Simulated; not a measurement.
# A defect in a wire: (3,3) C nanotube, K placed on top of one C

What does the defect do to the conductance?

Main program and level: unnamed code; DFT PBE, plane waves, PAW; relaxation of a wire's period, in the first sound run; inputs show where later runs differ.

### Step 1. The starting structure

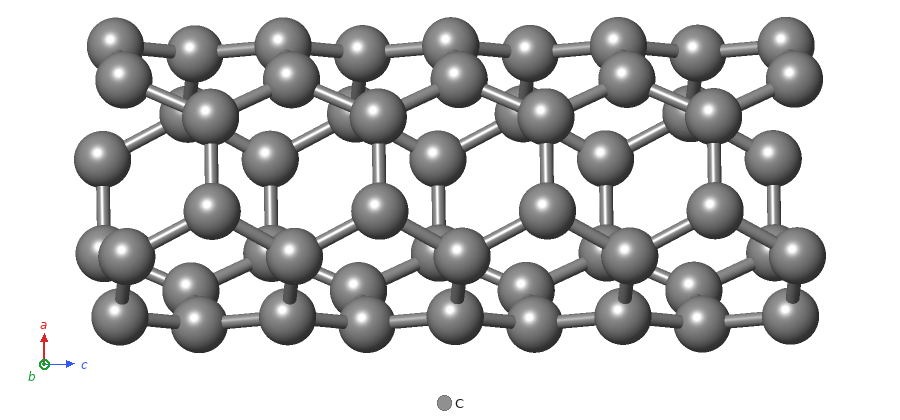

Start, viewed from the side, with the c axis across the page; carbon grey. 1×1×4 cells are drawn. Some periodic images of atoms are drawn too.

The cell holds 12 atoms: 12 C. Its edges and angles: a = 10.868 Å, b = 10.806 Å, c = 2.460 Å, α = 90.0°, β = 90.0°, γ = 90.0°. Vacuum lies along a and b. The structure's axis is c.

### Step 2. The relaxed wire

Band widths follow the bond lengths, so the wire is relaxed first. The atoms and the third cell vector are free; the box across stays fixed as vacuum. A Fermi-Dirac smearing is set since the result may be a metal. The pressure printed is a third of the stress's trace over the whole box, vacuum included; only the stress along the axis is relaxed.

The input, input.yaml:

```yaml
crystal:
  lattice:
    - [10.868, 0.0, 0.0]
    - [0.0, 10.806, 0.0]
    - [0.0, 0.0, 2.4595121467]
  atoms:
    - { symbol: C, position: [0.643369038, 0.621000301, 0.0] }
    - { symbol: C, position: [0.687154982, 0.500009175, 0.0] }
    - { symbol: C, position: [0.31284505, 0.500009175, 0.5] }
    - { symbol: C, position: [0.356630994, 0.379018048, 0.5] }
    - { symbol: C, position: [0.467500897, 0.685378334, 0.5] }
    - { symbol: C, position: [0.593577499, 0.663020078, 0.5] }
    - { symbol: C, position: [0.593577499, 0.336998271, 0.5] }
    - { symbol: C, position: [0.675868157, 0.435631141, 0.5] }
    - { symbol: C, position: [0.324131875, 0.564387208, 0.0] }
    - { symbol: C, position: [0.406422533, 0.663020078, 0.0] }
    - { symbol: C, position: [0.406422533, 0.336998271, 0.0] }
    - { symbol: C, position: [0.532499135, 0.314640015, 0.0] }
kpoints:
  mp_grid: { grid: [1, 1, 33] }
scf:
  occupations: { method: fermi_dirac, width: 0.05 }
hamiltonian:
  xc: pbe
relax:
  cell: { fix: [a, b, alpha, beta, gamma] }
  max_steps: 60
```

The run is started by

```console
$ dft run input.yaml --threads 16 --pin off --max-ram 61440MiB --backend cuda --events-out ev --progress --plain --runs-dir out --max-vram 78GiB
```

Numbers of over 12 decimals in the logs are rounded to 6 here.

What it wrote:

```text
Engine: dft, aarch64-unknown-linux-gnu
Pseudopotentials: kind: paw
Pseudopotential: C, paw, valence charge 4, recommended cutoff 420 eV (normal), C.paw
Functional definition: PBE
  parameter kappa = 0.804
  parameter beta = 0.066725
  exchange = pbe_x(kappa = kappa, mu = beta*pi^2/3)
  correlation = pbe_c(beta = beta)
concurrent solve slots: 9 of 16 are kept, ahead of what memory takes: no pass of the eigensolver takes more rounds on 9
[...]
Crystal: 12 atoms, lattice volume = 288.844 Å³
Basis set: ecut = 420 eV, 5637 PW (Γ), exchange–correlation on 150×150×36 points (8 copies of the dense FFT grid, shifted against one another)
Bands: 36, of which v1, the nominal top of the filled ones, is band 24 counted from 1 (23 counted from 0)
Symmetry: 4 space group operations
Space group: P21/m (ITA 11), of the structure as read, at distance tolerance 6.6e-5 Å
k-points: 17 of 33
Non-local potential: C, projectors of the file, l = 0: 2, l = 1: 2, l = 2: 1
PAW form: soft (Blöchl's): semilocal exchange-correlation on the pseudo side does not see the compensation charge
PAW one-centre angular grid: C, 110 points (default); XC on 64 Gauss nodes
Initial density: superposition of atomic densities (neutral atoms: chi_scale 0, normalization atom), corrected by the library's trained network
Initial wavefunctions: pseudopotential atomic-orbital guess
[...]
Functional: x = pbe(κ = 0.804, μ = 0.219515), c = pbe(β = 0.066725)
SCF iter   1: F=—  HF=-3005.117300 eV  |F-HF|=—  |Δ(HF+E_count)|=         —  Δρ=6.24e-3  dr2=6.55e-2  ethr=1.77e-3  ⟨swp⟩=12.7  Hψ=4230  notcnv=0  defer=43
preconditioner: auto → LDOS  [insulator: Δε(μ)=0.149 eV  Ē_g=14.057 eV  σ=0.050 eV  W_gap=0.63  n_scr=36 (ndim 8)  ℏωp=15.1 eV  f_vac=0.617  D(μ)=0.79/eV (n_scr^D=4)  ε∞_Penn≈2.2  β→1.0]
SCF iter   2: F=—  HF=-3005.124089 eV  |F-HF|=—  |Δ(HF+E_count)|=   6.79e-3  Δρ=1.54e-3  dr2=8.15e-3  ethr=1.36e-4  ⟨swp⟩=3.6  Hψ=1383  notcnv=0  defer=69
[...]
SCF iter   7: F=-3005.120788 eV  HF=-3005.120788 eV  |F-HF|=1.07e-8  |Δ(HF+E_count)|=   9.14e-8  Δρ=1.69e-6  dr2=1.70e-8  ethr=2.08e-10  ⟨swp⟩=5.0  Hψ=2188  notcnv=0
SCF 1 converged in 7 iterations: F = -3005.120788 eV  dr2 = 1.70e-8
  greatest PAW one-centre occupation: 0.679 electrons in one spin orbital (limit 2), on the C atom at site 3 (counted from 0), in its partial waves of l = 0
relax step   1: F+E_penalty+E_count = -3005.12078838 eV  Δ(F+E_penalty+E_count) = +0.000e0 eV  max|allowed force component| = 1.030e0 eV/Å  Δτ_max = 0.0000 Å  P = +5.740 GPa  Ω = 288.844 Å³  fix = [a, b, alpha, beta, gamma]  reactions: a +6.817, b +6.801 GPa; gamma -0.012 GPa/rad  (7 SCF iters, dr2 threshold 1.00e-7 eV, accepted)
concurrent solve slots: 9 of 16 are kept, ahead of what memory takes: no pass of the eigensolver takes more rounds on 9
[...]
Crystal: 12 atoms, lattice volume = 288.884 Å³
[...]
iter 1 solved again at ethr=7.46e-4 eV; its pass at ethr=3.10e-3 eV (dr2=3.58e-1 eV) is discarded
SCF iter   1: F=—  HF=-3005.594242 eV  |F-HF|=—  |Δ(HF+E_count)|=         —  Δρ=1.14e-2  dr2=3.44e-1  ethr=7.46e-4  ⟨swp⟩=2.5  Hψ=2835  notcnv=0
preconditioner: auto → LDOS  [insulator: Δε(μ)=0.160 eV  Ē_g=13.712 eV  σ=0.050 eV  W_gap=0.66  n_scr=36 (ndim 8)  ℏωp=15.1 eV  f_vac=0.599  D(μ)=0.72/eV (n_scr^D=4)  ε∞_Penn≈2.2  β→1.0]
SCF iter   2: F=—  HF=-3005.638389 eV  |F-HF|=—  |Δ(HF+E_count)|=   4.41e-2  Δρ=7.25e-3  dr2=4.67e-1  ethr=7.16e-4  ⟨swp⟩=4.9  Hψ=2032  notcnv=0  defer=19
[...]
SCF iter   6: F=-3005.495899 eV  HF=-3005.495899 eV  |F-HF|=3.53e-7  |Δ(HF+E_count)|=   1.10e-7  Δρ=1.11e-5  dr2=4.45e-7  ethr=1.89e-9  ⟨swp⟩=2.9  Hψ=2192  notcnv=0
SCF 2 converged in 6 iterations: F = -3005.495899 eV  dr2 = 4.45e-7
  greatest PAW one-centre occupation: 0.670 electrons in one spin orbital (limit 2), on the C atom at site 10 (counted from 0), in its partial waves of l = 0
relax step   2: F+E_penalty+E_count = -3005.49589860 eV  Δ(F+E_penalty+E_count) = -3.751e-1 eV  max|allowed force component| = 4.769e-1 eV/Å  Δτ_max = 0.0505 Å  P = +1.840 GPa  Ω = 288.884 Å³  energy of the carried Pulay correction = -5.018e-5 eV  fix = [a, b, alpha, beta, gamma]  reactions: a +2.075, b +2.053 GPa; gamma -0.011 GPa/rad  (6 SCF iters, dr2 threshold 1.20e-6 eV, accepted)
[...]
relax step   3: F+E_penalty+E_count = -3005.53990361 eV  Δ(F+E_penalty+E_count) = -4.401e-2 eV  max|allowed force component| = 1.823e-1 eV/Å  Δτ_max = 0.0194 Å  P = +0.138 GPa  Ω = 289.574 Å³  energy of the carried Pulay correction = -9.094e-4 eV  fix = [a, b, alpha, beta, gamma]  reactions: a +0.195, b +0.171 GPa; gamma -0.008 GPa/rad  (6 SCF iters, dr2 threshold 1.20e-6 eV, accepted)
[...]
relax step   4: F+E_penalty+E_count = -3005.54198313 eV  Δ(F+E_penalty+E_count) = -2.080e-3 eV  max|allowed force component| = 8.869e-3 eV/Å  Δτ_max = 0.0027 Å  P = -0.038 GPa  Ω = 289.737 Å³  energy of the carried Pulay correction = -1.113e-3 eV  fix = [a, b, alpha, beta, gamma]  reactions: a -0.004, b -0.029 GPa; gamma -0.009 GPa/rad  (4 SCF iters, dr2 threshold 1.20e-6 eV, accepted)
[...]
relax step   5: F+E_penalty+E_count = -3005.54209382 eV  Δ(F+E_penalty+E_count) = -1.107e-4 eV  max|allowed force component| = 1.109e-3 eV/Å  Δτ_max = 0.0004 Å  P = -0.009 GPa  Ω = 289.663 Å³  energy of the carried Pulay correction = -1.020e-3 eV  fix = [a, b, alpha, beta, gamma]  reactions: a -0.012, b -0.034 GPa; gamma -0.010 GPa/rad  (5 SCF iters, dr2 threshold 1.61e-8 eV, accepted)
[...]
relax step   6: F+E_penalty+E_count = -3005.54313848 eV  Δ(F+E_penalty+E_count) = -1.045e-3 eV  max|allowed force component| = 1.076e-3 eV/Å  Δτ_max = 0.0000 Å  P = -0.000 GPa  Ω = 289.663 Å³  fix = [a, b, alpha, beta, gamma]  reactions: a +0.002, b -0.023 GPa; gamma -0.008 GPa/rad  stress off target by 2.08e-2 GPa on what of the cell is left free  SCF on the basis re-selected at this cell (its energy is not comparable with the rows above)  (5 SCF iters)
[...]
SCF converged after 5 iterations
Free energy (F): -3005.543138 eV
Harris-Foulkes:  -3005.543138 eV  (|F-HF|=6.68e-11)
Internal energy: -3005.539400 eV  (E = F + TS)
E sigma→0 (E₀):  -3005.541269 eV
Entropy (-TS):   -0.003739 eV (-0.312 meV/atom)
Fermi energy:    -0.001003 eV
--- Per-component energies (eV) ---
  E_band       = -450.309513
  E_kinetic    = 1085.987881
  E_local      = -9903.665903  (includes V_loc(G=0)·N_el)
  E_nonlocal   = 326.383746
  E_hartree    = 4415.622265
  E_xc         = -573.292097
  E_vxc        = -709.631111  (∫ρ·V_xc dr)
  E_paw        = -1191.314147  (= ΣΔE_a)
  E_vpaw       = -80.628688  (= ΣTr[D̂ρ^β])
  E_aug_tail   = 0.000090  (compensation charges beyond the density's cutoff)
  E_ewald      = 2834.738765
  E_smearing   = -0.003739  (= −TS)
  E_closure    = 0.000000  (closes the sum)
  Σ components = -3005.543138   (vs F -3005.543138, Δ=0.00e0)
--- Forces (eV/Å), atoms counted from 1 ---
  atom   1  C     -0.00005232    -0.00047025     0.00000000
  atom   2  C     -0.00048379     0.00080004     0.00000000
  atom   3  C      0.00048379    -0.00080004     0.00000000
  atom   4  C      0.00005232     0.00047025     0.00000000
  atom   5  C      0.00070309    -0.00073339     0.00000000
  atom   6  C     -0.00054099     0.00026283     0.00000000
  atom   7  C      0.00053385     0.00006216     0.00000000
  atom   8  C     -0.00107630    -0.00043036     0.00000000
  atom   9  C      0.00107630     0.00043036     0.00000000
  atom  10  C     -0.00053385    -0.00006216     0.00000000
  atom  11  C      0.00054099    -0.00026283     0.00000000
  atom  12  C     -0.00070309     0.00073339     0.00000000
  max |Σ_I F_I| component: 4.34e-19 eV/Å
--- Stress (GPa, compression-positive) ---
        0.001877       0.007870       0.000000
        0.007870      -0.022788       0.000000
        0.000000       0.000000       0.020766
  P = ⅓ Tr σ = -0.0000 GPa (-0.000 kbar)
--- Band table (eV; the first three rows and the last of 17) ---
  k-point 0: bands = [... 20 lower, -3.9496, -3.5126, -3.2288, -1.4713, 1.1212, 3.0802, 3.3682, 3.3967, ... 8 higher]
  k-point 1: bands = [... 20 lower, -3.9333, -3.5373, -3.2965, -1.4544, 1.1238, 3.1022, 3.3832, 3.3991, ... 8 higher]
  k-point 2: bands = [... 20 lower, -3.8847, -3.6116, -3.4932, -1.4038, 1.1274, 3.1675, 3.4005, 3.4258, ... 8 higher]
  k-point 16: bands = [... 20 lower, -2.8049, -2.8034, -2.4642, -2.4626, 0.8743, 0.8754, 1.0796, 1.0801, ... 8 higher]
--- Relaxed structure (5 steps of the walk, 5 accepted, 1 SCFs on fresh bases) ---
  F+E_penalty+E_count = -3005.54313848 eV   max|allowed force component| = 1.076e-3 eV/Å   (the final SCF, on the basis selected at the relaxed cell)
  cell:  # Å, volume = 289.6627 Å³
    - [10.868, 0, 0.0]
    - [0, 10.806, 0.0]
    - [0.0, 0.0, 2.466482]
  atoms:
    - { symbol: C, position: [0.648270, 0.625322, 0.0] }
    - { symbol: C, position: [0.693514, 0.500081, 0.0] }
    - { symbol: C, position: [0.306486, 0.499919, 0.500000] }
    - { symbol: C, position: [0.351730, 0.374678, 0.500000] }
    - { symbol: C, position: [0.466301, 0.691757, 0.500000] }
    - { symbol: C, position: [0.596809, 0.668744, 0.500000] }
    - { symbol: C, position: [0.596794, 0.331411, 0.500000] }
    - { symbol: C, position: [0.681871, 0.433552, 0.500000] }
    - { symbol: C, position: [0.318129, 0.566448, 0.0] }
    - { symbol: C, position: [0.403206, 0.668589, 0.0] }
    - { symbol: C, position: [0.403191, 0.331256, 0.0] }
    - { symbol: C, position: [0.533699, 0.308243, 0.0] }
```

The job ended after 2.7 s (1 × NVIDIA GB200 with 16 threads of Arm Neoverse V2, shared host; peak memory 1.1 GiB).

Relaxation path:

```tsv
step	energy less that of the first step (eV)	largest force component (eV/Å)	pressure (GPa)	volume (Å³)
1	0.0000	1.0299	5.74	288.84
2	-0.3751	0.4769	1.84	288.88
3	-0.4191	0.1823	0.14	289.57
4	-0.4212	0.0089	-0.04	289.74
5	-0.4213	0.0011	-0.01	289.66
6	-0.4223	0.0011	0.00	289.66
```

The log counts 1 steps on a newly chosen plane-wave basis, not all of them marked here; energy and pressure can jump at such steps.

The run keeps the 4 symmetry operations that it works with, so distortions that break them were not tested.

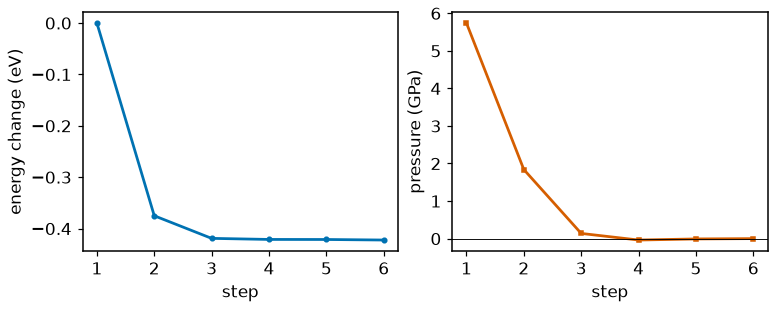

Energy and pressure along the relaxation.

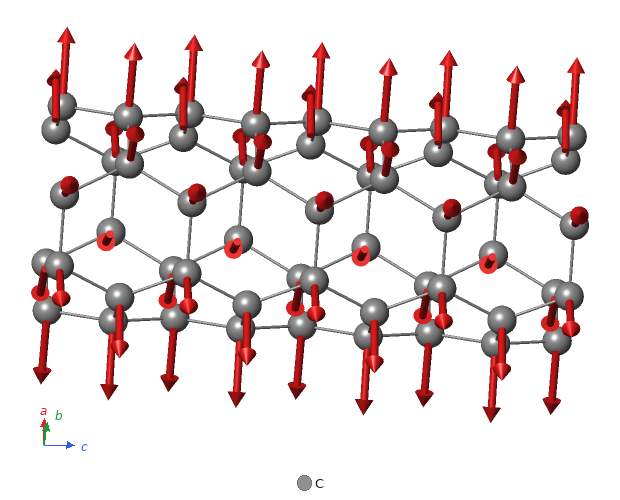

Displacements in the relaxation, exaggerated, measured against the changing cell; the longest in the cell stands for 0.07 Å. 1×1×4 cells are drawn. Some periodic images of atoms are drawn too.

```tsv
cell as run	before	after	change
c (Å)	2.460	2.466	+0.3 %
```

The atoms that moved most (Å, along periodic axes as changes of fractional coordinates times the final cell, across vacuum about the mean position):

```tsv
atom	dx	dy	dz	length
C6	0.035	0.062	0.000	0.071
C11	-0.035	-0.062	0.000	0.071
C1	0.053	0.047	0.000	0.071
C4	-0.053	-0.047	0.000	0.071
C5	-0.013	0.069	0.000	0.070
C12	0.013	-0.069	0.000	0.070
C10	-0.035	0.060	0.000	0.070
C7	0.035	-0.060	0.000	0.070
```

Numbers from this step:

```
energy at zero smearing    : -3005.5413 eV
cell length along the wire : 2.466 Å
```

The cell's length comes to 2.466 Å with spin left out.

### Step 3. The wire at its relaxed period

This step: DFT PBE, plane waves, PAW; channels and complex bands of a perfect wire.

At the relaxed period the Bloch states of the perfect wire are found at each energy: those that move forward count the open channels, and those that decay describe how a disturbance dies away inside the wire itself. An energy step of 0.035 eV is under the 0.039 eV that the program asks for its thermal average at 300 K.

The input, input.yaml:

```yaml
crystal:
  lattice:
    - [10.868, 0.0, 0.0]
    - [0.0, 10.806, 0.0]
    - [0.0, 0.0, 2.4664820155]
  atoms:
    - { symbol: C, position: [0.648270335, 0.625321526, 0.0] }
    - { symbol: C, position: [0.693514215, 0.500080921, 0.0] }
    - { symbol: C, position: [0.306485785, 0.499919079, 0.5] }
    - { symbol: C, position: [0.351729665, 0.374678474, 0.5] }
    - { symbol: C, position: [0.466301151, 0.691757249, 0.5] }
    - { symbol: C, position: [0.596808728, 0.668744085, 0.5] }
    - { symbol: C, position: [0.596793604, 0.331410597, 0.5] }
    - { symbol: C, position: [0.681870736, 0.433551866, 0.5] }
    - { symbol: C, position: [0.318129264, 0.566448134, 0.0] }
    - { symbol: C, position: [0.403206396, 0.668589403, 0.0] }
    - { symbol: C, position: [0.403191272, 0.331255915, 0.0] }
    - { symbol: C, position: [0.533698849, 0.308242751, 0.0] }
kpoints:
  mp_grid: { grid: [1, 1, 33] }
scf:
  occupations: { method: fermi_dirac, width: 0.05 }
hamiltonian:
  xc: pbe
output:
  transmission:
    e_range: [-1.5, 1.5]
    de: 0.035
    kmesh: [1, 1]
    reduced_basis: true
    leads: [[0, 0]]
```

What it wrote:

```text
[...]
device memory: the entry about to start is reckoned to put 10.1 GiB on a device that reports 119.0 GiB free (of which the cap on the GPU budget leaves the run 78.0 GiB)
GPU FFT provider: cuFFT
GPU libraries: cuBLAS 13.8.1, cuFFT 12.4.0, cuSOLVER 12.3.2
GPU matrix products: emulated (plane waves: as basis.precision tells), large ones in fixed point in workspaces of 1.00 GiB
Crystal: 12 atoms, lattice volume = 289.663 Å³
Basis set: ecut = 420 eV, 5661 PW (Γ)
Bands: 36, of which v1, the nominal top of the filled ones, is band 24 counted from 1 (23 counted from 0)
Symmetry: 4 space group operations
[...]
k-points: 17 of 33
[...]
GPU buffer pool allocated for 101250 grid points (all kernels)
GPU transforms: local potential and band sums: pruned to the plane-wave sphere, on 75×75×18
[...]
SCF iter   1: F=—  HF=-3005.547179 eV  |F-HF|=—  |Δ(HF+E_count)|=         —  Δρ=5.97e-3  dr2=6.80e-2  ethr=1.77e-3  ⟨swp⟩=11.4  Hψ=3882  notcnv=0  defer=61
[...]
SCF iter   8: F=-3005.543057 eV  HF=-3005.543057 eV  |F-HF|=1.16e-8  |Δ(HF+E_count)|=   4.44e-8  Δρ=2.69e-6  dr2=1.70e-8  ethr=2.08e-10  ⟨swp⟩=16.9  Hψ=3160  notcnv=0
SCF 1 converged in 8 iterations: F = -3005.543057 eV  dr2 = 1.70e-8
[...]
transmission: 4 of 4 steps passed
[...]
Second SCF, for the conductance: iteration 1, dr2 2.789e-8 eV
Second SCF, for the conductance: iteration 2, dr2 6.956e-9 eV
Second SCF, for the conductance: iteration 3, dr2 2.622e-9 eV
transmission: 4 of 4 steps passed
SCF converged after 8 iterations
Free energy (F): -3005.543057 eV
[...]
Internal energy: -3005.539319 eV  (E = F + TS)
E sigma→0 (E₀):  -3005.541188 eV
Entropy (-TS):   -0.003739 eV (-0.312 meV/atom)
Fermi energy:    -0.001082 eV
[...]
--- Band table (eV; the first three rows and the last of 17) ---
  k-point 0: bands = [... 20 lower, -3.9497, -3.5127, -3.2289, -1.4714, 1.1212, 3.0770, 3.3681, 3.3966, ... 8 higher]
  k-point 1: bands = [... 20 lower, -3.9334, -3.5374, -3.2966, -1.4545, 1.1237, 3.0989, 3.3831, 3.3990, ... 8 higher]
  k-point 2: bands = [... 20 lower, -3.8848, -3.6117, -3.4933, -1.4039, 1.1273, 3.1643, 3.4004, 3.4257, ... 8 higher]
  k-point 16: bands = [... 20 lower, -2.8050, -2.8034, -2.4643, -2.4627, 0.8742, 0.8754, 1.0795, 1.0800, ... 8 higher]
--- Transmission ---
  basis      : 1037 plane waves across, 4 finite elements along
  points     : 1, standing for a mesh of 1 x 1
  on the GPU : 1 of these points
  filling    : by a second SCF (3 iterations) under fermi_dirac of width 0.025852 eV on a mesh of 1 x 1 x 93, whose Fermi level is -0.001212 eV
  energies   : 86 from -1.500000 to 1.475000 eV about the Fermi level, 0.035000 eV apart; the leads are filled to 0.000000 eV, and channels, transmission and decay are at 0.005000 eV
  crystal 0  : C12, at the sites [0, 0], period 2.4665 Å: whole cells are its period
    offset         : up to 0.0000 Å between an atom of the period and one for which it stands
    filled         : 0.2 meV over the level at which it is neutral
    channels       : 2.000000e0 a spin
    conductance    : 1.3185e14 S/m² at 300 K; may be off by some 0.1 % by where its bands' edges are placed, 0.0 % from the distance to neutral
```

Wall time 1.7 min (1 × NVIDIA GB200 with 16 threads); peak memory 12 GiB.

Reading the cycles: dr2 is the Hartree energy of the density residual (eV), the measure of convergence; HF is the Harris–Foulkes estimate of the energy, which meets the free energy F at convergence.

This step gave:

```yaml
energy_at_zero_smearing: -3005.5412 eV
channels_of_the_lower_lead: 2
conductance_of_the_lead_as_this_run_defines_it: 1.998 G₀
band_gap_on_the_path_through_both_edges: 0 eV
```

Table of open channels of the lead, one spin by energy, zero at the Fermi level:

```tsv
energy (eV)	open channels of the lead, one spin
-1.395	2
-1.185	2
-1.010	2
-0.800	2
-0.590	2
-0.415	2
-0.205	2
0.005	2
0.215	2
0.390	2
0.600	2
0.810	6
0.985	6
1.195	5
1.405	5
```

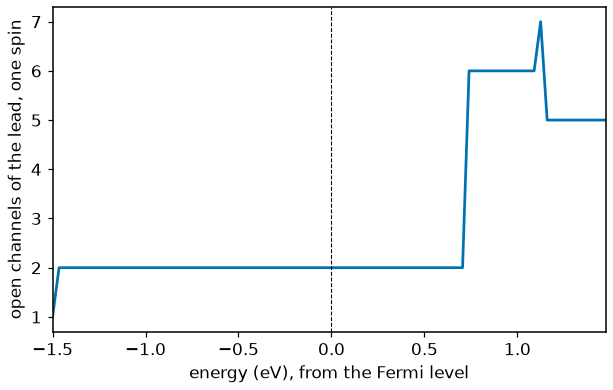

Open channels of the lead, one spin, plotted against energy.

The slowest values at each energy, most degenerate partners merged, listed up to 1.5 1/Å. Im kz of the slowest decaying states against energy, zero at the Fermi level:

```tsv
energy (eV)	decay 1 (Å⁻¹)	decay 2 (Å⁻¹)	decay 3 (Å⁻¹)	decay 4 (Å⁻¹)
-1.500	0.101	0.188	0.188	0.347
-1.010	0.228	0.228	0.380	0.422
-0.485	0.233	0.233	0.406	0.429
0.005	0.207	0.207	0.415	0.423
0.495	0.133	0.134	0.386	0.435
0.985	0.285	0.440	0.440	0.441
```

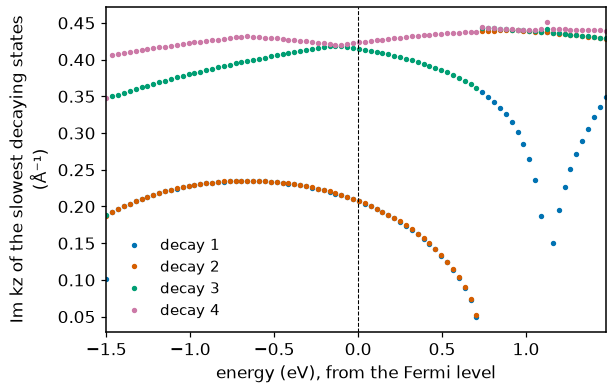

Im kz of the slowest decaying states, plotted against energy.

By hand: the program gives 1.3185 × 10^14 S/m² over the cell's cross-section of 117.44 Å² = 1.174 × 10^-18 m², so one cell conducts 1.548 × 10^-4 S. Divided by G0 = 2e²/h = 7.748 × 10^-5 S this is 2.00 G0, a resistance of 6.46 kΩ.

At the computed energy nearest the Fermi level there are 2 channels a spin, and the thermal average gives 2.00 G₀.

[end of part 1 of 3]

[Logs are printed without paths, hosts, clocks, repeated set-up lines and the standing remarks that a program may print on its own settings, such as how far it seeks lower states.]

[Hosts, paths, dates, database ids (printed as entryN), source tags and the programs' standing remarks are cut or masked in the printed files.]
